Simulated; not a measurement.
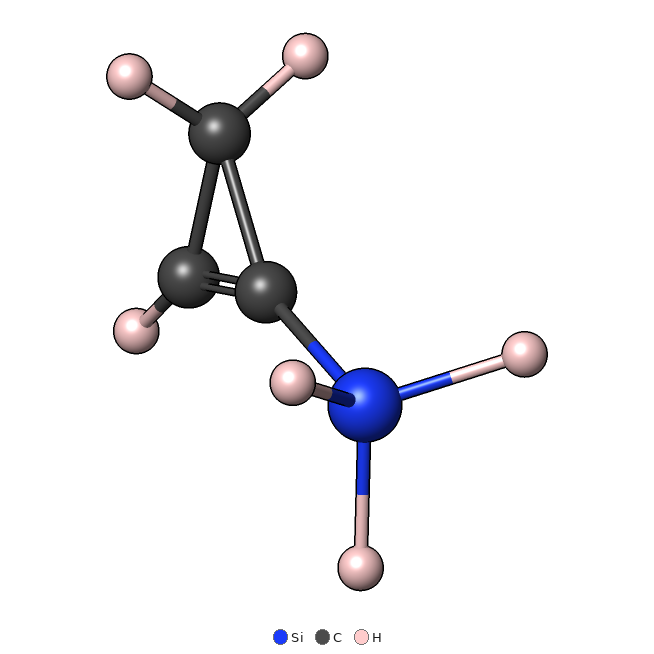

(Drawn from a calculation with the program.)

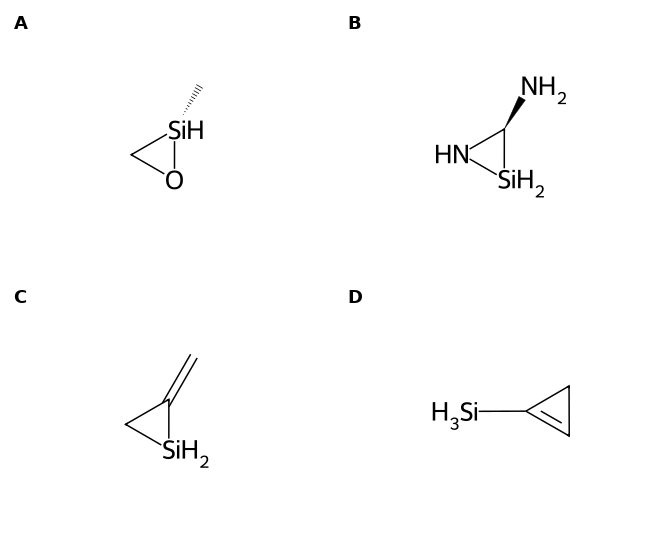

Question: The first picture shows one of the molecules drawn in the second. Which?

Answer: D, `[SiH3]C1=CC1`.

Timing: 4 timed runs behind this (inputs of 10 atoms) needed 11 to 15 s of wall time each, on 2 threads of Arm Neoverse V1 or Arm Neoverse V2. The hosts were shared, and the program was a development build.
